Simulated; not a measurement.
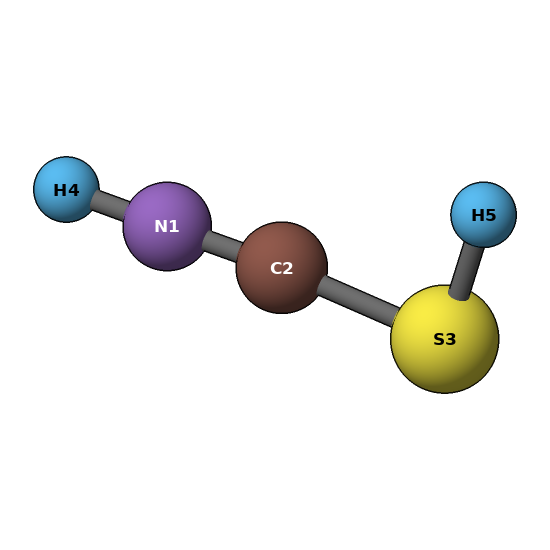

The questions are on Mulliken charges. State: charge +1, singlet. Computed geometry: PBE0-D4/def2-TZVP optimisation. No frequency run is at hand to confirm it as a minimum. Method: RKS PBE0-D4/def2-TZVP.

Question: Which atom carries the highest charge (most positive or least negative)?

Answer: H4 (0.39 e).

Question: And the lowest?

Answer: N1 (0.03 e).

Give the Mulliken charges atom by atom.

| atom | value (e) |
| --- | --- |
| N1 | 0.03 |
| C2 | 0.13 |
| S3 | 0.18 |
| H4 | 0.39 |
| H5 | 0.25 |

Mulliken values depend strongly on the basis set and can even reverse the polarity of a bond.

Time and hardware: the PBE0-D4/def2-TZVP run behind this (5 atoms in its input) took 12 s of wall time on 2 threads of Arm Neoverse V2. The host was shared, so the time is rough. The program was a development build.
